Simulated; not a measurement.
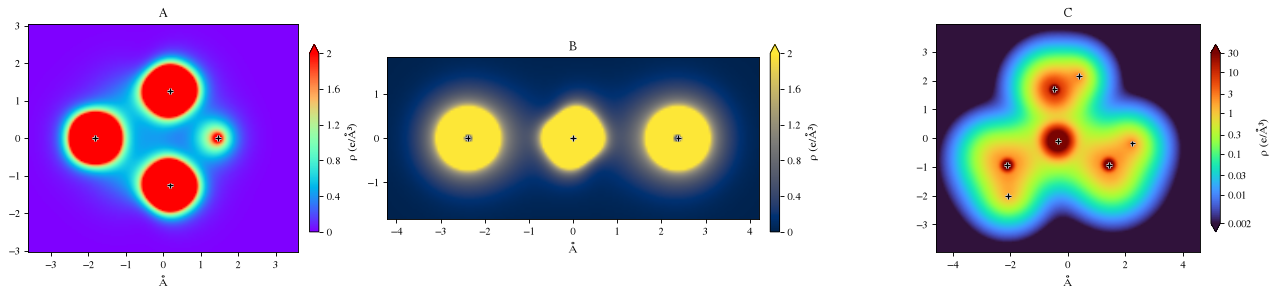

The electron density of 3 systems, each on a plane through atoms (crosses mark nuclei in the plane).

Computed with RKS PBE0-D4/def2-TZVP.

System 1: HTi3 (charge +1), the molecular plane. Geometry: r2SCAN-D4/def2-TZVP.

```json
{"atom": "Ti", "x (Å)": "0.3317", "y (Å)": "1.0303", "z (Å)": "0.6712"}
{"atom": "Ti", "x (Å)": "-1.3767", "y (Å)": "0.7386", "z (Å)": "-0.9218"}
{"atom": "Ti", "x (Å)": "-0.0684", "y (Å)": "-1.1714", "z (Å)": "-0.4954"}
{"atom": "H", "x (Å)": "1.1135", "y (Å)": "-0.5975", "z (Å)": "0.7460"}
```

System 2: FeI2, a plane that holds the molecular axis. Geometry: PBE-D4/def2-TZVP; core potentials replace the inner electrons of I.

```xyz
3

Fe   -0.0026    0.0015    0.0069
I    -2.2313   -0.3320   -0.7768
I     2.2339    0.3305    0.7699
```

System 3: C2H7GaO (GaMe2(OH)), the plane of atoms C6, Ga1 and O10. Geometry: PBE0-D4/def2-SVP.

```
atom    x (Å)    y (Å)    z (Å)
  Ga  -0.1039  -0.3213   0.0289
   C   1.8476  -0.4137  -0.0837
   H   2.2994   0.5150  -0.4609
   H   2.1431  -1.2494  -0.7360
   H   2.2621  -0.6168   0.9170
   C  -1.2826   1.2513  -0.0437
   H  -1.0534   1.9348   0.7901
   H  -2.3482   0.9836   0.0123
   H  -1.1124   1.8104  -0.9779
   O  -0.8464  -1.9445   0.2382
   H  -1.8053  -1.9495   0.3157
```

> Match each panel to its system.

Panel A is system 1, HTi3: the plane holds Ti and H. Ti–Ti (2.35 Å): ρ at the midpoint is about 0.56 e/Å³. Panel B is system 2, FeI2: the plane holds Fe and I. Fe–I (2.39 Å): ρ at the midpoint is about 0.62 e/Å³. Panel C is system 3, C2H7GaO: the plane holds Ga, C, H and O. Ga–O (1.80 Å): ρ at the midpoint is about 0.89 e/Å³.

Time and hardware: 3 timed runs behind this (PBE0-D4/def2-TZVP single point; inputs of 3 to 11 atoms) took 1.1 to 32 s of wall time each, on 4 threads of Intel Xeon 6975P-C or Intel Xeon Platinum 8175M. Launch command: `dft run in.yaml --threads 4 --pin off --events-out ev --progress --plain --max-ram 3916MiB`. The hosts were shared, so the times are rough. The program was a development build.
